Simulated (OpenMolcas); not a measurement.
**Single-point calculation, with input and output: Al2H4 (part 2 of 3)**

Al2H4; MCPF/ANO-RCC-VDZ, RHF, DKH2, in an applied electric field (OpenMolcas 26.06). The geometry comes from this level: GFN2-xTB.

Geometry of the input (Å):
```
Al -0.8541  -0.9475  0.0105
Al 0.4499  1.1689  0.2433
H  -2.1960  -1.7681  0.2746
H  0.3663  -1.6390  -0.7642
H  1.6916  0.5121  -0.5277
H  0.5423  2.6737  0.7635
```

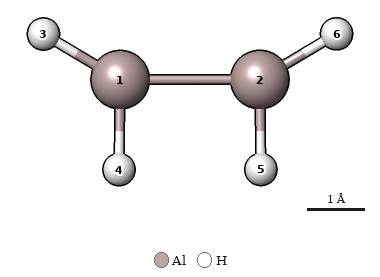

Fig. 1: The structure as given in the input (ball-and-stick view, seen on its broad side; atoms are numbered from 1 in the order of the input). Sticks mark near contacts.

What the program printed, continued
```
   19    0.1349    0.0000          3 AL1    3s     (-1.090),    16 AL2    3s     (-0.813),    19 AL2    3px    (-0.614),    29 H4     1s     ( 0.698),
                                  31 H5     1s     ( 0.713),

   20    0.1734    0.0000          3 AL1    3s     (-0.704),     6 AL1    3px    ( 0.943),    22 AL2    3py    (-0.961),    27 H3     1s     ( 1.113),
                                  28 H3     2s     ( 0.843),    33 H6     1s     ( 1.078),    34 H6     2s     ( 0.862),

   21    0.2322    0.0000          9 AL1    3py    ( 1.163),    19 AL2    3px    ( 1.020),    29 H4     1s     ( 0.781),    31 H5     1s     (-0.771),

   22    0.3289    0.0000          3 AL1    3s     (-0.506),     4 AL1    4s     (-0.492),    16 AL2    3s     (-0.909),    17 AL2    4s     (-0.685),
                                  19 AL2    3px    (-0.541),    27 H3     1s     ( 0.479),    29 H4     1s     ( 0.482),    31 H5     1s     ( 0.890),
                                  33 H6     1s     ( 0.541),

   23    0.3505    0.0000          3 AL1    3s     (-1.101),     6 AL1    3px    (-0.848),    16 AL2    3s     ( 0.829),    22 AL2    3py    (-0.697),
                                  28 H3     2s     (-0.661),    29 H4     1s     ( 1.262),    30 H4     2s     ( 0.693),    31 H5     1s     (-0.953),

   24    0.3780    0.0000          6 AL1    3px    ( 1.060),     9 AL1    3py    ( 0.560),    22 AL2    3py    ( 1.097),    27 H3     1s     ( 1.058),
                                  28 H3     2s     ( 0.605),    30 H4     2s     (-0.716),    32 H5     2s     ( 0.770),    33 H6     1s     (-0.974),
                                  34 H6     2s     (-0.608),

   25    0.4441    0.0000         30 H4     2s     ( 0.610),    32 H5     2s     ( 0.583),

--

++    Molecular charges:
      ------------------

      Mulliken charges per centre and basis function type
      ---------------------------------------------------

                AL1     AL2     H3      H4      H5      H6
      1s       2.0000  2.0000  1.1494  1.0808  1.0879  1.1831
      2s       1.9950  1.9951  0.0008 -0.0226 -0.0241 -0.0002
      2px      2.0001  2.0000  0.0000  0.0000  0.0000  0.0000
      2pz      2.0000  2.0000  0.0000  0.0000  0.0000  0.0000
      2py      2.0000  2.0001  0.0000  0.0000  0.0000  0.0000
      3s       1.1027  1.1129  0.0000  0.0000  0.0000  0.0000
      3px      0.7596  0.7022  0.0000  0.0000  0.0000  0.0000
      3pz      0.2220  0.2201  0.0000  0.0000  0.0000  0.0000
      3py      0.7014  0.7686  0.0000  0.0000  0.0000  0.0000
      4s      -0.0124 -0.0137  0.0000  0.0000  0.0000  0.0000
      4px     -0.0016 -0.0025  0.0000  0.0000  0.0000  0.0000
      4pz     -0.0008 -0.0003  0.0000  0.0000  0.0000  0.0000
      4py     -0.0022 -0.0013  0.0000  0.0000  0.0000  0.0000
      Total   12.7638 12.7810  1.1502  1.0581  1.0638  1.1830

      N-E      0.2362  0.2190 -0.1502 -0.0581 -0.0638 -0.1830

      Total electronic charge=   30.000000

      Total            charge=   -0.000000
--

++    Static properties:
      ------------------

      LoProp Charges per center

                   AL1      AL2      H3       H4       H5       H6
      Nuclear     13.0000  13.0000   1.0000   1.0000   1.0000   1.0000
      Electronic -12.8010 -12.8235  -1.1080  -1.0711  -1.0737  -1.1227

      Total        0.1990   0.1765  -0.1080  -0.0711  -0.0737  -0.1227
--

++    Natural Bond Order analysis
      ---------------------------
      Based on LoProp computed density
      -------------------------------------------------------------------------------------
      Atom A       Atom B       Bond Order
        AL1          AL2            0.779
      -------------------------------------------------------------------------------------
      NBO located      1.557 electrons involved in    1 bonds.
      NBO located      0.980 non-bonded electrons on atom AL1
      NBO located      1.001 non-bonded electrons on atom AL1
      NBO located      1.000 non-bonded electrons on atom AL1
      NBO located      1.000 non-bonded electrons on atom AL1
      NBO located      0.999 non-bonded electrons on atom AL1
      NBO located      0.982 non-bonded electrons on atom AL2
      NBO located      0.999 non-bonded electrons on atom AL2
      NBO located      1.000 non-bonded electrons on atom AL2
      NBO located      1.000 non-bonded electrons on atom AL2
      NBO located      1.000 non-bonded electrons on atom AL2
      The remaining    5.177 electrons are to be considered as diffuse
--

++    Molecular properties:
      ---------------------

      Charge (e):
                      =   -0.0000
      Dipole Moment (debye):
      Origin of the operator (angstrom)=   -0.1810    0.0991    0.1137
                   X= -6.9486E-01               Y=  7.9341E-02               Z= -1.1242E+00           Total=  1.3240E+00
      Quadrupole Moment (debye*angstrom):
      Origin of the operator (angstrom)=   -0.1810    0.0991    0.1137
                  XX= -3.6722E+01              XY= -3.0598E+00              XZ=  4.3901E+00              YY= -3.8846E+01
                  YZ= -4.2499E+00              ZZ= -2.7908E+01
      In traceless form (debye*angstrom)
                  XX= -3.3451E+00              XY= -4.5898E+00              XZ=  6.5851E+00              YY= -6.5308E+00
                  YZ= -6.3749E+00              ZZ=  9.8759E+00
--

--- Stop Module: scf /rc=_RC_ALL_IS_WELL_ ---

--- Start Module: motra ---

                                               &MOTRA

                       available to each process: 1.9 GB of memory, 1 thread

      *** WARNING: Default frozen orbitals is overwritten by user input.
      *** Default values:   4

      Header of the integral files:

      Header of MO coefficients source file:
      * SCF orbitals

      Cartesian coordinates in angstrom:
      -----------------------------------------------------
      No.  Label        X            Y            Z
      -----------------------------------------------------
       1   AL1       -0.85409000  -0.94754000   0.01048000
       2   AL2        0.44988000   1.16889000   0.24331000
       3   H3        -2.19598000  -1.76810000   0.27460000
       4   H4         0.36630000  -1.63905000  -0.76422000
       5   H5         1.69161000   0.51215000  -0.52771000
       6   H6         0.54227000   2.67366000   0.76354000
      -----------------------------------------------------
      Nuclear repulsion energy =   62.03222991

      Orbital specifications:
      -----------------------

      Symmetry species:              1
      Number of basis functions:    34
      Frozen orbitals:              10
      Deleted orbitals:              0
      Number of orbitals used:      24

       SYMMETRY  BASIS FUNCTIONS       ORBITALS      INTEGRALS   CPU(SEC)  I/O(SEC)
        1 1 1 1   34  34  34  34    24  24  24  24       45150       0.00      0.00

       TOTAL CPU TIME(SEC)    0.01TOTAL I/O TIME(SEC)    0.01

--- Stop Module: motra /rc=_RC_ALL_IS_WELL_ ---

--- Start Module: guga ---

                                               &GUGA

                       available to each process: 1.9 GB of memory, 1 thread

      ************************************************************************************************************************
      *                                                        Title:                                                        *
      *                                                 (No title was given)                                                 *
      ************************************************************************************************************************

      ALL SINGLE AND DOUBLE REPLACEMENTS

      NUMBER OF ELECTRONS IN CI        10
      TOTAL SPIN QUANTUM NUMBER      0.00

              ORBITALS PER SYMMETRY
                  1
      INACTIVE    5
      ACTIVE      0
      VALENCE     0
      CORE        0
      ONEOCC      0
  Number of vertices                   35                   27

      INTERNAL CONFIGURATIONS (FORMAL)

      NUMBER OF VALENCE STATES               1
      NUMBER OF DOUBLET COUPLED SINGLES      5
      NUMBER OF TRIPLET COUPLED DOUBLES     10
      NUMBER OF SINGLET COUPLED DOUBLES     15

      ONE CLOSED SHELL REFERENCE STATE
      WAVE-FUNCTION SYMMETRY LABEL:  1

      INTERNAL CONFIGURATIONS (REAL)

      NUMBER OF VALENCE STATES               1
      NUMBER OF DOUBLET COUPLED SINGLES      5
      NUMBER OF TRIPLET COUPLED DOUBLES     10
      NUMBER OF SINGLET COUPLED DOUBLES     15

      COEFFICIENTS FOR DIAG      187
      TIME FOR DIAG                0

      COEFFICIENTS FOR ABCI       55
      MAXIMUM NUMBER OF ELEMENTS     9
      TIME FOR ABCI                0

      COEFFICIENTS FOR IJKL     1010
      TIME FOR IJKL                0

      COEFFICIENTS FOR AIBJ      435
      DIFFERENT TYPES       10       15      100      150       40       60       30
      TIME FOR AIBJ                0

      COEFFICIENTS FOR AIJK      715
      TIME FOR AIJK                0

      COEFFICIENTS FOR IJ        120

      COEFFICIENTS FOR AI         60
      TIME FOR ONEEL               0
--- Stop Module: guga /rc=_RC_ALL_IS_WELL_ ---

--- Start Module: cpf ---

                                                &CPF

                       available to each process: 1.9 GB of memory, 1 thread

      ************************************************************************************************************************
      *                                                        Title:                                                        *
      *                                                ( No title was given )                                                *
      ************************************************************************************************************************

      Cartesian coordinates in angstrom:
      -----------------------------------------------------
      No.  Label        X            Y            Z
      -----------------------------------------------------
       1   AL1       -0.85409000  -0.94754000   0.01048000
       2   AL2        0.44988000   1.16889000   0.24331000
       3   H3        -2.19598000  -1.76810000   0.27460000
       4   H4         0.36630000  -1.63905000  -0.76422000
       5   H5         1.69161000   0.51215000  -0.52771000
       6   H6         0.54227000   2.67366000   0.76354000
      -----------------------------------------------------
      Nuclear repulsion energy =   62.03222991

      This is an  M C P F  calculation

      ONE-ELECTRON BASIS:
      ----------------------------

      Symmetry species                                   1

      Orbitals pre-frozen in MOTRA              10      10
      Orbitals used by this program             24      24
      Pre-deleted in MOTRA                       0       0
      Sum: No. of basis functions               34      34

      ORBITAL SPECIFICATION:
      -------------------------------

      Orbitals frozen here                       0       0
      Inactive orbitals                          5       5
      Active orbitals                            0       0
      Additional valence orbitals                0       0
      Virtual orbitals                          19      19
      Orbitals deleted here                      0       0
      Sum: Total no. of orbitals                24      24

      WAVE FUNCTION SPECIFICATION:
      ----------------------------

      Number of electrons in CI                 10
      Internal orbitals in CI                    5
      External orbitals in CI                   19
      Number of irreps                           1
      Spin quantum number                      0.0
      State symmetry                             1

      REFERENCE STATE:
      ------------------------------

      Number of reference states                 1
      One closed shell reference state

      OPTIONS:
      --------

      Print parameter                            5
      Pulay diagonalization
      First order interacting space

      INTERNAL CONFIGURATIONS

      NUMBER OF VALENCE STATES               1
      NUMBER OF DOUBLET COUPLED SINGLES      5
      NUMBER OF TRIPLET COUPLED DOUBLES     10
      NUMBER OF SINGLET COUPLED DOUBLES     15

      FULL-SPACE CONFIGURATIONS (FORMAL)

      NUMBER OF VALENCE STATES               1
      NUMBER OF DOUBLET COUPLED SINGLES     95
      NUMBER OF TRIPLET COUPLED DOUBLES   1710
      NUMBER OF SINGLET COUPLED DOUBLES   2850

      FULL-SPACE CONFIGURATIONS (REAL)

      NUMBER OF VALENCE STATES               1
      NUMBER OF DOUBLET COUPLED SINGLES     95
      NUMBER OF TRIPLET COUPLED DOUBLES   1710
      NUMBER OF SINGLET COUPLED DOUBLES   2850

      FORMAL NUMBER OF CONFIGURATIONS    4656
        REAL NUMBER OF CONFIGURATIONS    4656
  NUMBER OF TWO-ELECTRON INTEGRALS:                45150

      STATISTICS FOR INTEGRALS, FIRST ENTRY 10**3-10**4

               0         0         0         0       306
            2539     14439     17727      8057      1874
             185        20         2         0         0
               0         0         0         0         0

      REFERENCE ENERGY     -486.92276133
  ITER      TOTAL ENERGY          CORR ENERGY           DECREASE
   1        -486.92276133           0.00000000        -486.92276133
   2        -487.01260902          -0.08984769          -0.08984769
   3        -487.02104118          -0.09827985          -0.00843217
   4        -487.02233150          -0.09957017          -0.00129031
   5        -487.02258136          -0.09982003          -0.00024987
   6        -487.02263803          -0.09987670          -0.00005666
   7        -487.02265767          -0.09989634          -0.00001964
   8        -487.02265791          -0.09989658          -0.00000025

     CALCULATION CONVERGED

     FINAL MCPF ENERGY         -487.02265791
     FINAL CORRELATION ENERGY   -0.09989658  REFERENCE ENERGY    -486.92276133
     SUM OF SQUARED CPX(BAR)    0.0944

     FIRST ORDER RELATIVISTIC CORRECTIONS
     MASS-VELOCITY               0.00000000
     1-EL DARWIN CONTACT         0.00000000
     TOTAL REL. CORRECTION       0.00000000
     TOTAL REL. ENERGY        -487.02265791

      PRINTOUT OF CI-COEFFICIENTS LARGER THAN      0.05

      WAVE FUNCTION NOT NORMALIZED

      CONFIGURATION      1   COEFFICIENT  1.000000   REFERENCE

      ORBITALS       0  0  1  2  3  4  5
      OCCUPATION     0  0  2  2  2  2  2
      SPIN-COUPLING  0  0  3  3  3  3  3
      SYMMETRY       0  0  1  1  1  1  1

++    Molecular orbitals:
      -------------------

      Title:  MCPF natural orbitals

      Molecular orbitals for symmetry species 1: a

          Orbital            1         2         3         4         5         6         7         8         9        10
          Occ. No.          2.0000    2.0000    2.0000    2.0000    2.0000    2.0000    2.0000    2.0000    2.0000    2.0000
```

Run time: the OpenMolcas run behind this (6 atoms in its input) took 2.6 s of wall time on one thread of Intel Xeon Platinum 8375C (Ice Lake). The command was `pymolcas test.inp > test.log`. The host was shared with other jobs, which can slow a run.
